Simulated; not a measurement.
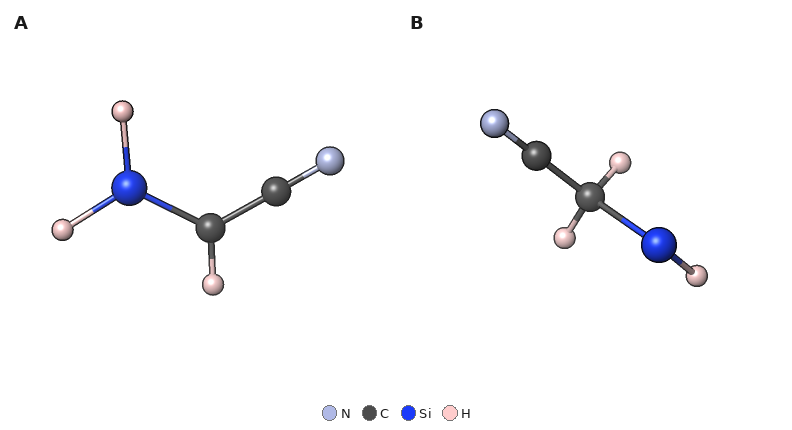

2 stationary structures of one formula. Geometries: PBE0-D4/def2-TZVP. Electronic energies: PBE-D4/def2-TZVPP, without zero-point energy. No frequency run is at hand to confirm each as a minimum. Each is one conformer, not always the lowest.

Question: Which structure is the most stable?

Answer: A is lowest (Cs); B lies 40.6 kJ/mol above it (Cs).

Time and hardware: of two timed runs behind this (PBE-D4/def2-TZVPP; inputs of 7 atoms), the shorter took 1.8 s of wall time and the longer 2 s, on 2 threads of Arm Neoverse V1. The hosts were shared, and the program was a development build.
